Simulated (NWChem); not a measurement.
**One shape, several levels: CHClF4Si (SMILES F[SiH](Cl)C(F)(F)F)**

We compute a comparison of 3 runs (HF/def2-SVP, PBE/pcseg-1, PBE0/def2-SVP) of CHClF4Si. 

Program for the calculation: NWChem 7.3.0.

## Step 1: The system as given

CHClF4Si has 8 atoms, charge 0, and is taken as a singlet. As SMILES, `F[SiH](Cl)C(F)(F)F`. The coordinates come from a PBE0-D4/def2-TZVP relaxation.

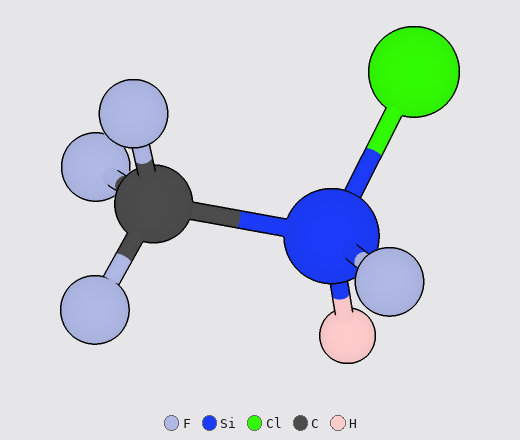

Viewed from a chosen angle; fluorine light blue, silicon blue, chlorine green, carbon dark grey, hydrogen pink.

## Step 2: Energy and gradient at HF/def2-SVP (run 1)

The input, run.py:

```python
from ase import Atoms
from ase.calculators.nwchem import NWChem

molecule = Atoms(['F', 'Si', 'Cl', 'C', 'F', 'F', 'F', 'H'], positions=[
    [-0.907100, -1.841800, 0.301900],
    [0.308100, -0.905700, -0.083400],
    [1.784200, -1.085500, 1.282600],
    [-0.346300, 0.906000, -0.029300],
    [-1.358300, 1.069700, -0.898800],
    [-0.795300, 1.261400, 1.179900],
    [0.618300, 1.774800, -0.374400],
    [0.788500, -1.236000, -1.434300],
])

calc = NWChem(
    label='test',
    theory='scf',
    memory='2200 mb',
    basis='def2-SVP',
    basispar='spherical bse',
    scf={'nopen': '0', 'rhf': None, 'thresh': '1e-08', 'maxiter': '80'},
)
molecule.calc = calc

forces = molecule.get_forces()
e = molecule.get_potential_energy()
print(f"E = {e:.6f} eV")
print("forces (eV/A):")
for s, f in zip(molecule.symbols, forces):
    print(f"{s:2s} {f[0]:10.5f} {f[1]:10.5f} {f[2]:10.5f}")
print("dipole (e A):", molecule.get_dipole_moment().round(4))
```

Run with:

```
$ export ASE_NWCHEM_COMMAND="nwchem PREFIX.nwi > PREFIX.nwo"
$ python run.py
```

What it wrote:

```text
E = -32222.674588 eV
forces (eV/A):
F    -0.36957   -0.24683    0.13761
Si    0.26179    0.32992   -0.60251
Cl    0.22029   -0.03600    0.25089
C    -0.38921    0.94005   -0.02797
F     0.90873   -0.08665    0.78532
F     0.38906   -0.26148   -1.08614
F    -0.89469   -0.73693    0.31074
H    -0.12640    0.09780    0.23207
dipole (e A): [ 0.2453 -0.2628 -0.2133]
```

The calculator wrote test.nwi:

```
title "test"

permanent_dir test

scratch_dir test

start test

geometry units angstrom nocenter noautosym noautoz
  F  -9.0710000000000002e-01 -1.8418000000000001e+00 3.0190000000000000e-01
  Si 3.0809999999999998e-01 -9.0569999999999995e-01 -8.3400000000000002e-02
  Cl 1.7842000000000000e+00 -1.0854999999999999e+00 1.2826000000000000e+00
  C  -3.4630000000000000e-01 9.0600000000000003e-01 -2.9300000000000000e-02
  F  -1.3583000000000001e+00 1.0697000000000001e+00 -8.9880000000000004e-01
  F  -7.9530000000000001e-01 1.2614000000000001e+00 1.1798999999999999e+00
  F  6.1829999999999996e-01 1.7747999999999999e+00 -3.7440000000000001e-01
  H  7.8849999999999998e-01 -1.2360000000000000e+00 -1.4342999999999999e+00
end

memory 2200 mb

basis spherical bse noprint
   * library def2-SVP
end

scf
  nopen 0
  rhf
  thresh 1e-08
  maxiter 80
end

task scf gradient
```

test.nwo:

```text
Northwest Computational Chemistry Package (NWChem) 7.3.0
             --------------------------------------------------------

           Job information
           ---------------

    nwchem branch   = 7.3.0
    use scalapack   = T
    input           = test.nwi
    prefix          = test.
    data base       = test/test.db
    status          = startup
    nproc           =        1

           Memory information
           ------------------

    heap     =     72089594 doubles =      550.0 Mbytes
    stack    =     72089599 doubles =      550.0 Mbytes
    global   =    144179200 doubles =     1100.0 Mbytes (distinct from heap & stack)
    total    =    288358393 doubles =     2200.0 Mbytes
    verify   = yes
    hardfail = no

[... 129 lines left out ...]
 Total energy =   -1185.158361
[... 1 line left out ...]
 2-e energy   =     951.548637
[... 8 lines left out ...]
 Convergence threshold     :          1.000E-08
[... 13 lines left out ...]
       Final RHF  results
[... 3 lines left out ...]
      One-electron energy =  -2632.480005947838
[... 1 line left out ...]
 Nuclear repulsion energy =    496.400824039325
[... 55 lines left out ...]
                       ROHF Final Molecular Orbital Analysis
[... 268 lines left out ...]
                         RHF ENERGY GRADIENTS

    atom               coordinates                        gradient
                 x          y          z           x          y          z
   1 F      -1.714170  -3.480497   0.570508    0.007187   0.004800  -0.002676
   2 Si      0.582225  -1.711525  -0.157603   -0.005091  -0.006416   0.011717
   3 Cl      3.371649  -2.051298   2.423763   -0.004284   0.000700  -0.004879
[... 4 lines of this table left out ...]
   8 H       1.490049  -2.335701  -2.710434    0.002458  -0.001902  -0.004513

                 ----------------------------------------
                 |  Time  |  1-e(secs)   |  2-e(secs)   |
                 ----------------------------------------
                 |  CPU   |       0.02   |       7.51   |
                 ----------------------------------------
                 |  WALL  |       0.02   |       7.51   |
                 ----------------------------------------

 Task  times  cpu:       33.0s     wall:       33.0s
 Total times  cpu:       33.0s     wall:       33.0s
```

It took 35 s on 1 thread of Intel Xeon Platinum 8259CL at 2.50GHz (Skylake/Cascade Lake), shared host; peak memory 0.1 GiB.

## Step 3: Energy and forces at PBE/pcseg-1 (run 2)

The input, work.nw:

```
start work
memory total 2200 mb

geometry units atomic noautosym nocenter noautoz
   F     -1.71417057    -3.48049758     0.57050832
   Si     0.58222462    -1.71152495    -0.15760316
   Cl     3.37164935    -2.05129771     2.42376273
   C     -0.65441216     1.71209187    -0.05536898
   F     -2.56681500     2.02144004    -1.69848584
   F     -1.50289919     2.38370053     2.22968785
   F      1.16841766     3.35388593    -0.70751346
   H      1.49004905    -2.33570149    -2.71043418
end

basis "ao basis" spherical bse
   F library pcseg-1
   Si library pcseg-1
   Cl library pcseg-1
   C library pcseg-1
   H library pcseg-1
end

dft
   xc xpbe96 cpbe96
   grid fine
   convergence energy 1e-08
   iterations 100
   mulliken
end

task dft gradient
```

Run with:

```
$ nwchem work.nw > work.out
```

What it wrote:

```text
[...]
          Wavefunction type:  closed shell.
          No. of atoms     :     8
          No. of electrons :    74
[...]
          Charge           :     0
          Spin multiplicity:     1
[...]
          AO basis - number of functions:   111
[...]
              XC Information
              --------------
          PerdewBurkeErnzerhof Exchange Functional  1.000
            Perdew 1991 LDA Correlation Functional  1.000 local
           PerdewBurkeErnz. Correlation Functional  1.000 non-local
[...]
 d= 0,ls=0.0,diis     1  -1186.7826318983 -1.68D+03  2.30D-02  2.25D+00     4.2
[...]
 d= 0,ls=0.0,diis    11  -1187.0194361069 -1.08D-09  1.76D-07  5.13D-10    36.1
         Total DFT energy =    -1187.019436106859
      One electron energy =    -2633.624981566159
           Coulomb energy =     1046.325987066416
    Exchange-Corr. energy =      -96.121229727653
 Nuclear repulsion energy =      496.400788120537
[...]
      Total Density - Mulliken Population Analysis
     ---------------------------------------------
    Atom       Charge   Shell Charges
 -----------   ------   -------------------------------------------------------
    1 F    9     9.32   2.00  0.95  0.98  3.43  1.95  0.01
    2 Si  14    13.26   2.00  1.99  1.00  0.05  5.98  1.82  0.09  0.33
    3 Cl  17    17.20   2.00  1.99  1.27  0.69  5.99  3.86  1.39  0.02
    4 C    6     5.45   1.99  0.78  0.30  1.91  0.31  0.17
    5 F    9     9.24   2.00  0.96  0.98  3.42  1.87  0.01
    6 F    9     9.23   2.00  0.96  0.98  3.42  1.86  0.01
    7 F    9     9.24   2.00  0.96  0.98  3.42  1.87  0.01
    8 H    1     1.06   0.75  0.30  0.01
[...]
  wavefunction    = closed shell
                         DFT ENERGY GRADIENTS
    atom               coordinates                        gradient
                 x          y          z           x          y          z
   1 F      -1.714171  -3.480498   0.570508    0.027227   0.021473  -0.008529
   2 Si      0.582225  -1.711525  -0.157603   -0.016587  -0.019761   0.010745
   3 Cl      3.371649  -2.051298   2.423763   -0.010029   0.001784  -0.008733
   4 C      -0.654412   1.712092  -0.055369   -0.003946   0.011443   0.000171
   5 F      -2.566815   2.021440  -1.698486    0.014832  -0.000757   0.013289
   6 F      -1.502899   2.383701   2.229688    0.006463  -0.004108  -0.018696
   7 F       1.168418   3.353886  -0.707513   -0.015406  -0.011863   0.005339
   8 H       1.490049  -2.335701  -2.710434   -0.002554   0.001788   0.006412
[...]
```

Wall time 49 s (1 thread of Intel Xeon Platinum 8259CL at 2.50GHz (Skylake/Cascade Lake), shared host); peak memory 0.13 GiB.

## Step 4: Energy and forces at PBE0/def2-SVP (run 3)

Edit run.py of step 2 so:

```diff
@@ -15,4 +15,4 @@
 calc = NWChem(
-    label='test',
-    theory='scf',
+    label='work',
+    theory='dft',
     memory='2200 mb',
@@ -20,3 +20,3 @@
     basispar='spherical bse',
-    scf={'nopen': '0', 'rhf': None, 'thresh': '1e-08', 'maxiter': '80'},
+    dft={'xc': 'pbe0', 'mult': '1', 'grid': 'fine', 'convergence': 'energy 1e-08', 'iterations': '100', 'mulliken': None},
 )
@@ -25,4 +25,3 @@
 forces = molecule.get_forces()
-e = molecule.get_potential_energy()
-print(f"E = {e:.6f} eV")
+print(f"energy = {molecule.get_potential_energy():.6f} eV")
 print("forces (eV/A):")
```

Run with:

```
$ export ASE_NWCHEM_COMMAND="nwchem PREFIX.nwi > PREFIX.nwo"
$ python run.py
```

What it wrote:

```text
energy = -32289.436416 eV
forces (eV/A):
F    -0.87654   -0.70027    0.28997
Si    0.56528    0.81334   -0.44732
Cl    0.27125   -0.04443    0.27120
C    -0.10223    0.28616   -0.00730
F     0.13411   -0.08130    0.08819
F     0.06633   -0.09189   -0.11971
F    -0.07960   -0.15812    0.03543
H     0.02144   -0.02350   -0.11045
dipole (e A): [ 0.1882 -0.1943 -0.1741]
```

The calculator wrote work.nwi:

```
title "work"

permanent_dir work

scratch_dir work

start work

geometry units angstrom nocenter noautosym noautoz
  F  -9.0710000000000002e-01 -1.8418000000000001e+00 3.0190000000000000e-01
  Si 3.0809999999999998e-01 -9.0569999999999995e-01 -8.3400000000000002e-02
  Cl 1.7842000000000000e+00 -1.0854999999999999e+00 1.2826000000000000e+00
  C  -3.4630000000000000e-01 9.0600000000000003e-01 -2.9300000000000000e-02
  F  -1.3583000000000001e+00 1.0697000000000001e+00 -8.9880000000000004e-01
  F  -7.9530000000000001e-01 1.2614000000000001e+00 1.1798999999999999e+00
  F  6.1829999999999996e-01 1.7747999999999999e+00 -3.7440000000000001e-01
  H  7.8849999999999998e-01 -1.2360000000000000e+00 -1.4342999999999999e+00
end

memory 2200 mb

basis spherical bse noprint
   * library def2-SVP
end

dft
  xc pbe0
  mult 1
  grid fine
  convergence energy 1e-08
  iterations 100
  mulliken
end

task dft gradient
```

work.nwo:

```text
Northwest Computational Chemistry Package (NWChem) 7.3.0
             --------------------------------------------------------

           Job information
           ---------------

    nwchem branch   = 7.3.0
    use scalapack   = T
    input           = work.nwi
    prefix          = work.
    data base       = work/work.db
    status          = startup
    nproc           =        1

           Memory information
           ------------------

    heap     =     72089594 doubles =      550.0 Mbytes
    stack    =     72089599 doubles =      550.0 Mbytes
    global   =    144179200 doubles =     1100.0 Mbytes (distinct from heap & stack)
    total    =    288358393 doubles =     2200.0 Mbytes
    verify   = yes
    hardfail = no

[... 111 lines left out ...]
  convergence criterion.
[... 41 lines left out ...]
          Spatial weights used:  Erf1
[... 31 lines left out ...]
 Total energy =   -1185.158361
[... 42 lines left out ...]
         Total DFT energy =    -1186.614911380246
[... 3 lines left out ...]
 Nuclear repulsion energy =      496.400824039325
[... 852 lines left out ...]
          Convergence on gradient requested:  5.00D-04
[... 28 lines left out ...]
          total energy or number of iterations.
[... 26 lines left out ...]
                         DFT ENERGY GRADIENTS

    atom               coordinates                        gradient
                 x          y          z           x          y          z
   1 F      -1.714170  -3.480497   0.570508    0.017046   0.013618  -0.005639
   2 Si      0.582225  -1.711525  -0.157603   -0.010993  -0.015817   0.008699
   3 Cl      3.371649  -2.051298   2.423763   -0.005275   0.000864  -0.005274
[... 4 lines of this table left out ...]
   8 H       1.490049  -2.335701  -2.710434   -0.000417   0.000457   0.002148

                 ----------------------------------------
                 |  Time  |  1-e(secs)   |  2-e(secs)   |
                 ----------------------------------------
                 |  CPU   |       0.02   |       6.83   |
                 ----------------------------------------
                 |  WALL  |       0.02   |       6.83   |
                 ----------------------------------------

 Task  times  cpu:       35.3s     wall:       35.3s
 Total times  cpu:       35.3s     wall:       35.3s
```

It took 37 s on 1 thread of Intel Xeon Platinum 8259CL at 2.50GHz (Skylake/Cascade Lake), shared host; peak memory 0.13 GiB.

## Step 5: The series

```csv
run,level,iteration cap,module,energy (Eh),dipole moment (D),HOMO energy (eV),LUMO energy (eV),wall time
1,HF/def2-SVP,80,scf,-1184.161459,2.01,-13.26,3.75,35 s
2,PBE/pcseg-1,100,dft,-1187.019436,1.45,-8.16,-1.11,49 s
3,PBE0/def2-SVP,100,dft,-1186.614911,1.55,-9.46,0.13,37 s
```

## Step 6: Results

```
                       quantity           value
            run 3: total energy  -1186.61491 Eh
           run 3: dipole moment          1.55 D
             run 3: HOMO energy        -9.46 eV
             run 3: LUMO energy         0.13 eV
           run 3: HOMO–LUMO gap         9.60 eV
run 3: largest force on an atom      1.159 eV/Å
```

The dipole moment (its size) runs from 1.45 D (PBE/pcseg-1) to 2.01 D (HF/def2-SVP). The two ends differ in method and basis. The HOMO–LUMO gap runs from 7.05 eV (PBE/pcseg-1) to 17.01 eV (HF/def2-SVP). Totals of different functionals can't be ranked against each other. All runs together took 2 min, the longest 49 s.
